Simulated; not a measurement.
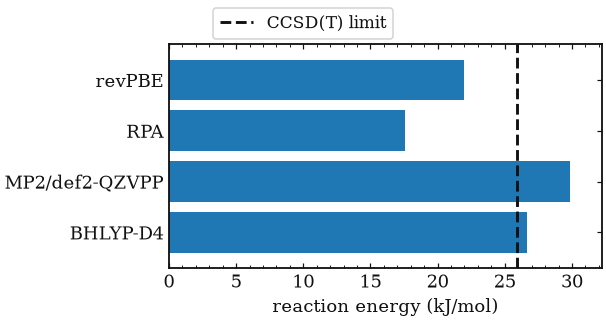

Electronic reaction energy of InI ([In][I]) [singlet] + HCl (Cl) → InCl ([Cl][In]) [singlet] + HI (I) (SMILES in brackets) at several levels (functionals in def2-TZVPP unless a basis is named), isolated molecules at PBE0-D4 triple-zeta geometries, minima by their frequencies, no zero-point or thermal terms. The line is frozen-core CCSD(T) at the basis limit (MP2 extrapolated from triple and quadruple zeta, plus CCSD(T) less MP2 in a smaller set). RPA holds a correlation term that converges slowly with the basis, so part of the distance to the limit is basis error. No dispersion term is added to revPBE. The distance of MP2/def2-QZVPP to the limit includes basis error. Core potentials past Kr. The limit lies 4.5 kJ/mol from CCSD(T)/def2-TZVPP, so the line itself is uncertain by a part of that.

Question: What do zero-point energy and temperature add?

Answer: Zero-point change −3.1 kJ/mol; at 298.15 K and 1 bar the CCSD(T) limit plus thermal terms gives an enthalpy of reaction of 22.3 and a free energy of 22.2 kJ/mol (harmonic PBE0-D4 modes, ideal gas).

Question: Give the values.

Answer:
```csv
level,kJ/mol,less CCSD(T) limit
revPBE,22.0,−3.9
RPA,17.6,−8.3
MP2/def2-QZVPP,29.8,3.9
BHLYP-D4,26.6,0.7
CCSD(T) limit,25.9,0.0
```

Caveats: outer-core shells are correlated without core-valence functions, which makes the correlated values less sure; spin-orbit coupling is left out, and with In and I it can shift these values.
